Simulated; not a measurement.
# CH₃FOS with the probe Br-: a probe moved round a molecule

Aim: map the energy of CH₃FOS (SMILES OC(F)S) with the probe Br- over two coordinates, and find its wells, ridges and stiffness.

Computed with an electronic-structure code. Level: RKS PBE0-D4/def2-SVPD.

## 1. The system as given

SMILES `OC(F)S`, 7 atoms, charge 0, spin multiplicity 1.

Atoms are counted from 1 here; the program's logs count them from 0.

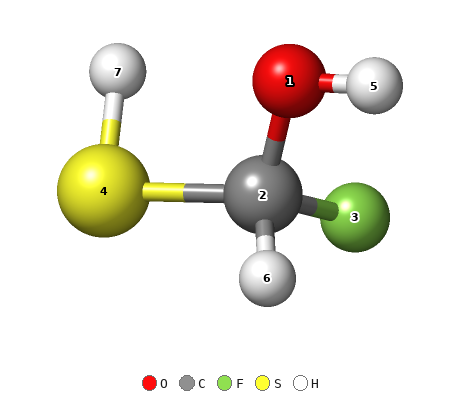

The starting geometry (oxygen red, carbon grey, fluorine green, sulfur yellow, hydrogen white); atoms are numbered from 1 in the order of the file.

As a file:

```xyz
7
charge 0, multiplicity 1
O    -0.12815    1.13739   -0.09547
C     0.27636   -0.13509    0.24854
F     1.30574   -0.54197   -0.62054
S    -1.13784   -1.27584    0.18449
H     0.63874    1.73802   -0.03472
H     0.70753   -0.20805    1.27105
H    -1.60118   -0.78236   -0.99905
```

This geometry comes from a loose relaxation at PBE in a small basis, which is not shown.

## 2. Relaxing the molecule

input.yaml

```yaml
crystal:
  periodic: [false, false, false]
  atoms:
    - { symbol: O, position_ang: [-0.128152, 1.137391, -0.09547] }
    - { symbol: C, position_ang: [0.276362, -0.135088, 0.248536] }
    - { symbol: F, position_ang: [1.305742, -0.541971, -0.620543] }
    - { symbol: S, position_ang: [-1.137842, -1.275843, 0.184489] }
    - { symbol: H, position_ang: [0.638739, 1.738015, -0.034715] }
    - { symbol: H, position_ang: [0.70753, -0.208047, 1.27105] }
    - { symbol: H, position_ang: [-1.601179, -0.782357, -0.999047] }
basis:
  gaussian: { orbitals: def2-SVPD }
hamiltonian:
  xc: pbe0
  dispersion: d4
output:
  forces: true
relax:
  f_tol: 0.003
  max_steps: 120
```

The run is started by

```console
dft run input.yaml --threads 1 --pin off --max-ram 2560MiB --backend cpu --events-out ev --progress --plain --runs-dir out
```

Log (excerpt; [...] marks lines left out):

```text
Warning: RAYON_NUM_THREADS=1 ignored (pool sized by the plan → 1); use --threads N
[...]
Functional definition: PBE0
[...]
1006 factors; their error is unknown
[...]
mean field -16667.96938839 eV, -612.5365770679 hartree, gradient 2.4e-5 eV, S^2 0.000000; 0 other end points of the search recorded, 0 dependent functions left out
[...]
reference -16667.96942689 eV, -612.5365784827 hartree; 21, 21 occupied and 96, 96 virtual orbitals, 1006 factors
relax step   1: F+E_penalty+E_count = -16668.06201346 eV  Δ(F+E_penalty+E_count) = +0.000e0 eV  max|allowed force component| = 6.683e-1 eV/Å  Δτ_max = 0.0000 Å  (27 SCF iters, accepted)
[...]
relax step   5: F+E_penalty+E_count = -16668.08745786 eV  Δ(F+E_penalty+E_count) = -3.802e-5 eV  max|allowed force component| = 5.960e-3 eV/Å  Δτ_max = 0.0011 Å  (24 SCF iters, accepted)
[...]
relax step   6: F+E_penalty+E_count = -16668.08746467 eV  Δ(F+E_penalty+E_count) = -6.811e-6 eV  max|allowed force component| = 2.493e-3 eV/Å  Δτ_max = 0.0009 Å  (20 SCF iters, accepted)
1006 factors; their error is unknown
[...]
mean field -16667.99458090 eV, -612.5375028757 hartree, gradient 7.0e-5 eV, S^2 0.000000; 1 other end points of the search recorded, 0 dependent functions left out
[...]
reference -16667.99461927 eV, -612.5375042855 hartree; 21, 21 occupied and 96, 96 virtual orbitals, 1006 factors
Total energy: -16668.08750303 eV, -612.5409177010 hartree
Atom 0 at    -0.120413     1.128259    -0.091153 Å, force     0.002493    -0.002185     0.000272 eV/Å
Atom 1 at     0.278148    -0.135236     0.244644 Å, force    -0.001017     0.001981     0.001507 eV/Å
Atom 2 at     1.285175    -0.533733    -0.611941 Å, force    -0.000441    -0.000647    -0.000476 eV/Å
Atom 3 at    -1.125799    -1.264805     0.180463 Å, force    -0.000536    -0.000033    -0.000389 eV/Å
Atom 4 at     0.634778     1.725420    -0.036675 Å, force    -0.001227     0.000896     0.000369 eV/Å
Atom 5 at     0.700637    -0.206285     1.261731 Å, force     0.000243     0.000313    -0.001271 eV/Å
Atom 6 at    -1.591326    -0.781522    -0.992768 Å, force     0.000484    -0.000325    -0.000012 eV/Å
Dipole moment:     0.127281     0.295271     0.146405 e Å
```

Wall time 48 s (1 thread of Arm Neoverse N1, shared host); peak memory 0.22 GiB.

Relaxation path:

| step | energy from step 1 (eV) | largest force component (eV/Å) |
| --- | --- | --- |
| 1 | 0.0000 | 0.6683 |
| 2 | -0.0210 | 0.2855 |
| 3 | -0.0252 | 0.0681 |
| 4 | -0.0254 | 0.0210 |
| 5 | -0.0254 | 0.0060 |
| 6 | -0.0255 | 0.0025 |

Close pairs (by a distance rule), those that changed most:

| bond | before (Å) | after (Å) | change (Å) |
| --- | --- | --- | --- |
| C2–F3 | 1.407 | 1.381 | -0.026 |
| C2–S4 | 1.818 | 1.803 | -0.015 |
| O1–C2 | 1.379 | 1.367 | -0.012 |
| S4–H7 | 1.363 | 1.352 | -0.012 |
| O1–H5 | 0.976 | 0.964 | -0.012 |
| C2–H6 | 1.112 | 1.104 | -0.008 |

## 3. Reference: Br− by itself, as typed

input.yaml

```yaml
crystal:
  periodic: [false, false, false]
  atoms:
    - { symbol: Br, position_ang: [0.0, 0.0, 0.0] }
total_charge: -1
basis:
  gaussian: { orbitals: def2-SVPD }
hamiltonian:
  xc: pbe0
```

The run is started by

```console
dft run input.yaml --threads 1 --pin off --max-ram 2560MiB --backend cpu --events-out ev --progress --plain --runs-dir out
```

Log:

```text
Warning: RAYON_NUM_THREADS=1 ignored (pool sized by the plan → 1); use --threads N
Engine: dft, aarch64-unknown-linux-gnu
[... 1 set-up line as earlier in the session ...]
  parameter a = 0.25
  parameter kappa = 0.804
  parameter beta = 0.06672455060314922
  exchange = (1 - a)*pbe_x(kappa = kappa, mu = beta*pi^2/3) + a*exact_x
  correlation = pbe_c(beta = beta)
276 factors; integrals over basis functions are off by at most 5.7e-5 eV
mean field evaluation 1: about -70030.5164 eV, gradient 2.9e1 eV
mean field evaluation 2: about -70030.5257 eV, gradient 3.2e1 eV
mean field evaluation 4: about -70032.1093 eV, gradient 1.9e-1 eV
mean field evaluation 8: about -70032.1111 eV, gradient 3.2e-4 eV
mean field -70032.11113746 eV, -2573.6326148317 hartree, gradient 9.8e-6 eV, S^2 0.000000; 0 other end points of the search recorded, 0 dependent functions left out
reference -70032.11115424 eV, -2573.6326154484 hartree; 18, 18 occupied and 23, 23 virtual orbitals, 276 factors
Total energy: -70032.11115424 eV, -2573.6326154484 hartree
```

Run time: 0.61 s. Hardware: 1 thread of Arm Neoverse N1, shared host; peak memory 0.069 GiB.

## 4. Plan of the scan

The probe is moved over a plane parallel to the molecule's main plane, 3.67 Å above it (x and y are the axes of that plane, centred on the molecule).

- x of the probe's Br atom: 13 values from −2.88 to 2.88 Å
- y of the probe's Br atom: 13 values from −2.88 to 2.88 Å

Nothing else is relaxed (molecule and probe rigid). Energies count from molecule and probe far apart, each relaxed in its own basis (no counterpoise correction). Points are written as (first, second).

The probe Br- moves over a plane: parallel to the molecule's main plane, 3.67 Å above it. The molecule is turned into the frame of its main axes, as the inputs below show.

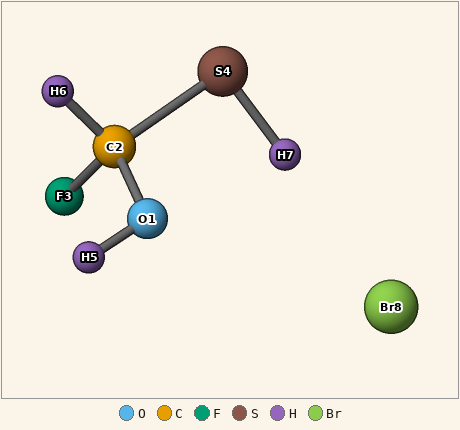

The geometry at (0.96 Å, 0.96 Å).

Of the runs on the grid, 3 are shown in the steps below; the others differ only in the two coordinates.

## 5. Point (1.44 Å, 0.96 Å)

input.yaml

```yaml
crystal:
  periodic: [false, false, false]
  atoms:
    - { symbol: O, position_ang: [-0.699531, 1.140933, 0.131191] }
    - { symbol: C, position_ang: [-0.121664, 0.002824, -0.357489] }
    - { symbol: F, position_ang: [-0.801826, -1.094833, 0.131559] }
    - { symbol: S, position_ang: [1.623021, -0.048923, 0.094739] }
    - { symbol: H, position_ang: [-1.627072, 1.165151, -0.131419] }
    - { symbol: H, position_ang: [-0.170369, -0.076641, -1.457182] }
    - { symbol: H, position_ang: [1.408527, 0.33974, 1.371329] }
    - { symbol: Br, position_ang: [1.44, 0.96, 3.67] }
total_charge: -1
basis:
  gaussian: { orbitals: def2-SVPD }
hamiltonian:
  xc: pbe0
  dispersion: d4
output:
  forces: true
```

The run is started by

```console
dft run input.yaml --threads 1 --pin off --max-ram 2560MiB --backend cpu --events-out ev --progress --plain --runs-dir out
```

Log (excerpt; [...] marks lines left out):

```text
Warning: RAYON_NUM_THREADS=1 ignored (pool sized by the plan → 1); use --threads N
[...]
[... 1 set-up line as earlier in the session ...]
[...]
1522 factors; integrals over basis functions are off by at most 1.1e-3 eV
[...]
mean field -86700.50273001 eV, -3186.1847076165 hartree, gradient 6.8e-5 eV, S^2 0.000000; 0 other end points of the search recorded, 0 dependent functions left out
[...]
reference -86700.50276680 eV, -3186.1847089686 hartree; 39, 39 occupied and 119, 119 virtual orbitals, 1522 factors
Total energy: -86700.64787396 eV, -3186.1900415580 hartree
Atom 0 at    -0.699531     1.140933     0.131191 Å, force    -0.185840     0.098349    -0.154551 eV/Å
Atom 1 at    -0.121664     0.002824    -0.357489 Å, force     0.601274     0.142384     0.020371 eV/Å
Atom 2 at    -0.801826    -1.094833     0.131559 Å, force    -0.265328    -0.220809    -0.000651 eV/Å
Atom 3 at     1.623021    -0.048923     0.094739 Å, force    -0.108298    -0.228315    -0.892444 eV/Å
Atom 4 at    -1.627072     1.165151    -0.131419 Å, force     0.054189    -0.049323     0.062323 eV/Å
Atom 5 at    -0.170369    -0.076641    -1.457182 Å, force    -0.137997    -0.011374    -0.051358 eV/Å
Atom 6 at     1.408527     0.339740     1.371329 Å, force     0.030987     0.310731     1.148956 eV/Å
Atom 7 at     1.440000     0.960000     3.670000 Å, force     0.011012    -0.041644    -0.132645 eV/Å
Dipole moment:    -0.788855    -0.188742    -1.568770 e Å
```

It took 18 s on 1 thread of Arm Neoverse N1, shared host; peak memory 0.42 GiB.

Energy on the map's scale: −10.4 kcal/mol.

## 6. Grid point (0.96 Å, 0.96 Å)

Edit input.yaml of step 5 so:

```diff
@@ -10,3 +10,3 @@
     - { symbol: H, position_ang: [1.408527, 0.33974, 1.371329] }
-    - { symbol: Br, position_ang: [1.44, 0.96, 3.67] }
+    - { symbol: Br, position_ang: [0.96, 0.96, 3.67] }
 total_charge: -1
```

The run is started by

```console
dft run input.yaml --threads 1 --pin off --max-ram 2560MiB --backend cpu --events-out ev --progress --plain --runs-dir out
```

Log (excerpt; [...] marks lines left out):

```text
Warning: RAYON_NUM_THREADS=1 ignored (pool sized by the plan → 1); use --threads N
[...]
[... 1 set-up line as earlier in the session ...]
[...]
1522 factors; integrals over basis functions are off by at most 1.1e-3 eV
[...]
mean field -86700.47589829 eV, -3186.1837215690 hartree, gradient 3.5e-5 eV, S^2 0.000000; 0 other end points of the search recorded, 0 dependent functions left out
[...]
reference -86700.47593483 eV, -3186.1837229115 hartree; 39, 39 occupied and 119, 119 virtual orbitals, 1522 factors
Total energy: -86700.62405336 eV, -3186.1891661672 hartree
Atom 0 at    -0.699531     1.140933     0.131191 Å, force    -0.135433     0.065592    -0.229497 eV/Å
Atom 1 at    -0.121664     0.002824    -0.357489 Å, force     0.461470     0.184349     0.117287 eV/Å
Atom 2 at    -0.801826    -1.094833     0.131559 Å, force    -0.221298    -0.204748    -0.032958 eV/Å
Atom 3 at     1.623021    -0.048923     0.094739 Å, force    -0.011434    -0.215183    -0.845123 eV/Å
Atom 4 at    -1.627072     1.165151    -0.131419 Å, force     0.055233    -0.054274     0.082343 eV/Å
Atom 5 at    -0.170369    -0.076641    -1.457182 Å, force    -0.112219    -0.020648    -0.056008 eV/Å
Atom 6 at     1.408527     0.339740     1.371329 Å, force    -0.126442     0.295600     1.111815 eV/Å
Atom 7 at     0.960000     0.960000     3.670000 Å, force     0.090123    -0.050688    -0.147860 eV/Å
Dipole moment:    -0.616192    -0.191554    -1.585685 e Å
```

It took 18 s on 1 thread of Arm Neoverse N1, shared host; peak memory 0.42 GiB.

On the map this point reads −9.8 kcal/mol.

## 7. Grid point (−1.92 Å, 0.48 Å)

Edit input.yaml of step 6 so:

```diff
@@ -10,3 +10,3 @@
     - { symbol: H, position_ang: [1.408527, 0.33974, 1.371329] }
-    - { symbol: Br, position_ang: [0.96, 0.96, 3.67] }
+    - { symbol: Br, position_ang: [-1.92, 0.48, 3.67] }
 total_charge: -1
```

The run is started by

```console
dft run input.yaml --threads 1 --pin off --max-ram 2560MiB --backend cpu --events-out ev --progress --plain --runs-dir out
```

Log (excerpt; [...] marks lines left out):

```text
Warning: RAYON_NUM_THREADS=1 ignored (pool sized by the plan → 1); use --threads N
[...]
[... 1 set-up line as earlier in the session ...]
[...]
1522 factors; integrals over basis functions are off by at most 1.1e-3 eV
[...]
mean field -86700.13818454 eV, -3186.1713108174 hartree, gradient 7.6e-5 eV, S^2 0.000000; 0 other end points of the search recorded, 0 dependent functions left out
[...]
reference -86700.13822263 eV, -3186.1713122173 hartree; 39, 39 occupied and 119, 119 virtual orbitals, 1522 factors
Total energy: -86700.27122898 eV, -3186.1762001106 hartree
Atom 0 at    -0.699531     1.140933     0.131191 Å, force     0.357679    -0.089397    -0.474221 eV/Å
Atom 1 at    -0.121664     0.002824    -0.357489 Å, force    -0.525051     0.136525     0.378205 eV/Å
Atom 2 at    -0.801826    -1.094833     0.131559 Å, force     0.190031     0.031147    -0.230498 eV/Å
Atom 3 at     1.623021    -0.048923     0.094739 Å, force     0.083356     0.017793     0.002059 eV/Å
Atom 4 at    -1.627072     1.165151    -0.131419 Å, force    -0.045495    -0.077047     0.313674 eV/Å
Atom 5 at    -0.170369    -0.076641    -1.457182 Å, force     0.026703    -0.040423    -0.080134 eV/Å
Atom 6 at     1.408527     0.339740     1.371329 Å, force    -0.092001    -0.009173     0.097147 eV/Å
Atom 7 at    -1.920000     0.480000     3.670000 Å, force     0.004778     0.030574    -0.006232 eV/Å
Dipole moment:     0.807817    -0.065508    -1.949586 e Å
```

Wall time 20 s (1 thread of Arm Neoverse N1, shared host); peak memory 0.42 GiB.

Energy on the map's scale: −1.7 kcal/mol.

## 8. All points together

169 points were computed. Energies in kcal/mol, from molecule and probe far apart, each relaxed in its own basis (no counterpoise correction):

| y of the probe's Br atom (Å) ↓, x of the probe's Br atom (Å) → | −2.88 | −2.40 | −1.92 | −1.44 | −0.96 | −0.48 | 0.00 | 0.48 | 0.96 | 1.44 | 1.92 | 2.40 | 2.88 |
| --- | --- | --- | --- | --- | --- | --- | --- | --- | --- | --- | --- | --- | --- |
| 2.88 | −2.3 | −2.1 | −1.9 | −1.7 | −1.7 | −1.9 | −2.3 | −2.9 | −3.4 | −3.7 | −3.8 | −3.5 | −3.1 |
| 2.40 | −2.4 | −2.2 | −2.0 | −1.9 | −2.0 | −2.4 | −3.3 | −4.2 | −5.0 | −5.5 | −5.5 | −5.1 | −4.4 |
| 1.92 | −2.5 | −2.3 | −2.1 | −2.0 | −2.3 | −3.1 | −4.4 | −5.8 | −7.0 | −7.5 | −7.4 | −6.8 | −5.8 |
| 1.44 | −2.4 | −2.2 | −2.1 | −2.1 | −2.6 | −3.8 | −5.5 | −7.3 | −8.7 | −9.3 | −9.2 | −8.4 | −7.2 |
| 0.96 | −2.2 | −2.0 | −1.9 | −2.1 | −2.8 | −4.3 | −6.3 | −8.4 | −9.8 | −10.4 | −10.1 | −9.3 | −8.0 |
| 0.48 | −1.9 | −1.7 | −1.7 | −1.9 | −2.8 | −4.4 | −6.5 | −8.5 | −9.8 | −10.2 | −10.0 | −9.3 | −8.2 |
| 0.00 | −1.4 | −1.3 | −1.2 | −1.6 | −2.4 | −4.0 | −5.9 | −7.7 | −8.8 | −9.2 | −9.0 | −8.5 | −7.6 |
| −0.48 | −0.9 | −0.7 | −0.7 | −0.9 | −1.7 | −3.1 | −4.7 | −6.2 | −7.2 | −7.5 | −7.5 | −7.2 | −6.5 |
| −0.96 | −0.3 | −0.1 | 0.0 | −0.2 | −0.8 | −1.8 | −3.2 | −4.4 | −5.3 | −5.7 | −5.8 | −5.6 | −5.1 |
| −1.44 | 0.2 | 0.4 | 0.6 | 0.5 | 0.1 | −0.7 | −1.7 | −2.7 | −3.4 | −3.8 | −4.0 | −3.9 | −3.7 |
| −1.92 | 0.6 | 0.9 | 1.0 | 1.0 | 0.8 | 0.3 | −0.4 | −1.1 | −1.7 | −2.1 | −2.4 | −2.4 | −2.3 |
| −2.40 | 0.9 | 1.2 | 1.4 | 1.4 | 1.3 | 1.0 | 0.5 | 0.0 | −0.4 | −0.8 | −1.0 | −1.1 | −1.1 |
| −2.88 | 1.2 | 1.4 | 1.6 | 1.7 | 1.6 | 1.5 | 1.2 | 0.8 | 0.5 | 0.2 | 0.0 | −0.1 | −0.2 |

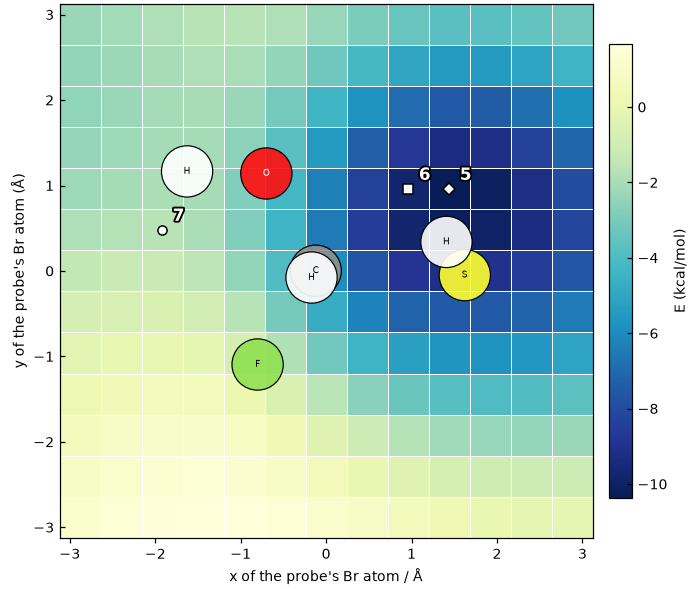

The map; numbers mark the steps of this session that print a point's run. The picture shows one coloured cell a grid point, labelled circles for the molecule's atoms, projected on the plane.

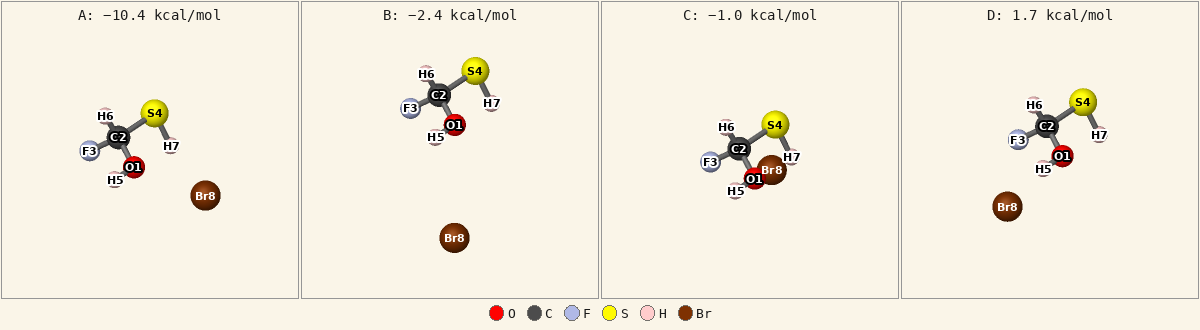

Structures on the grid, at one scale: A at (1.44 Å, 0.96 Å); B at (−2.88 Å, 1.44 Å); C at (1.92 Å, −2.40 Å); D at (−1.44 Å, −2.88 Å).

On the same grid, largest force on an atom (eV/Å):

| y of the probe's Br atom (Å) ↓, x of the probe's Br atom (Å) → | −2.88 | −2.40 | −1.92 | −1.44 | −0.96 | −0.48 | 0.00 | 0.48 | 0.96 | 1.44 | 1.92 | 2.40 | 2.88 |
| --- | --- | --- | --- | --- | --- | --- | --- | --- | --- | --- | --- | --- | --- |
| 2.88 | 0.59 | 0.62 | 0.63 | 0.63 | 0.60 | 0.56 | 0.51 | 0.47 | 0.43 | 0.43 | 0.43 | 0.44 | 0.44 |
| 2.40 | 0.62 | 0.65 | 0.66 | 0.65 | 0.62 | 0.56 | 0.51 | 0.46 | 0.53 | 0.55 | 0.51 | 0.49 | 0.50 |
| 1.92 | 0.64 | 0.66 | 0.68 | 0.67 | 0.63 | 0.56 | 0.50 | 0.64 | 0.74 | 0.77 | 0.71 | 0.60 | 0.57 |
| 1.44 | 0.64 | 0.67 | 0.68 | 0.68 | 0.64 | 0.55 | 0.64 | 0.84 | 0.98 | 1.01 | 0.92 | 0.75 | 0.63 |
| 0.96 | 0.65 | 0.67 | 0.66 | 0.65 | 0.61 | 0.53 | 0.75 | 0.99 | 1.16 | 1.19 | 1.08 | 0.87 | 0.69 |
| 0.48 | 0.65 | 0.67 | 0.66 | 0.62 | 0.56 | 0.55 | 0.79 | 1.04 | 1.21 | 1.24 | 1.12 | 0.89 | 0.72 |
| 0.00 | 0.66 | 0.68 | 0.67 | 0.63 | 0.55 | 0.52 | 0.74 | 0.96 | 1.12 | 1.14 | 1.02 | 0.82 | 0.73 |
| −0.48 | 0.67 | 0.69 | 0.69 | 0.66 | 0.58 | 0.48 | 0.63 | 0.80 | 0.92 | 0.93 | 0.84 | 0.72 | 0.71 |
| −0.96 | 0.68 | 0.71 | 0.72 | 0.70 | 0.64 | 0.55 | 0.49 | 0.61 | 0.69 | 0.70 | 0.64 | 0.66 | 0.66 |
| −1.44 | 0.69 | 0.72 | 0.74 | 0.73 | 0.68 | 0.61 | 0.53 | 0.47 | 0.50 | 0.51 | 0.56 | 0.59 | 0.60 |
| −1.92 | 0.68 | 0.72 | 0.74 | 0.74 | 0.71 | 0.65 | 0.57 | 0.51 | 0.47 | 0.48 | 0.51 | 0.53 | 0.54 |
| −2.40 | 0.67 | 0.71 | 0.73 | 0.73 | 0.70 | 0.66 | 0.59 | 0.53 | 0.48 | 0.46 | 0.46 | 0.48 | 0.49 |
| −2.88 | 0.64 | 0.67 | 0.70 | 0.70 | 0.68 | 0.64 | 0.58 | 0.52 | 0.47 | 0.44 | 0.43 | 0.43 | 0.44 |

## 9. Summary of results

| quantity | value |
| --- | --- |
| lowest point | (1.44 Å, 0.96 Å) [nearest 1 H at 2.38 Å], −10.4 kcal/mol |
| highest computed point | (−1.44 Å, −2.88 Å), 12.0 kcal/mol above the lowest |
| largest force on an atom (eV/Å) | 0.43 at (1.44 Å, 2.88 Å) to 1.24 at (1.44 Å, 0.48 Å); 1.19 at the lowest point |
| time for the whole task | 54 min on 1 thread, shared host |

What this shows: The lowest computed point is at (1.44 Å, 0.96 Å) [nearest 1 H at 2.38 Å], −10.4 kcal/mol from molecule and probe far apart, each relaxed in its own basis (no counterpoise correction). The grid is coarse, so the lowest point of the scanned range may lie between grid points; coordinates that were held can hide deeper minima. No other kind of well shows on this grid. The highest computed point, (−1.44 Å, −2.88 Å), lies 12.0 kcal/mol above the lowest. Fitted over the points near the minimum, the curvatures are about 0.13 and 0.22 eV/Å² along the soft and the stiff direction. No counterpoise correction was made, so wells between separate parts tend to come out somewhat too deep.
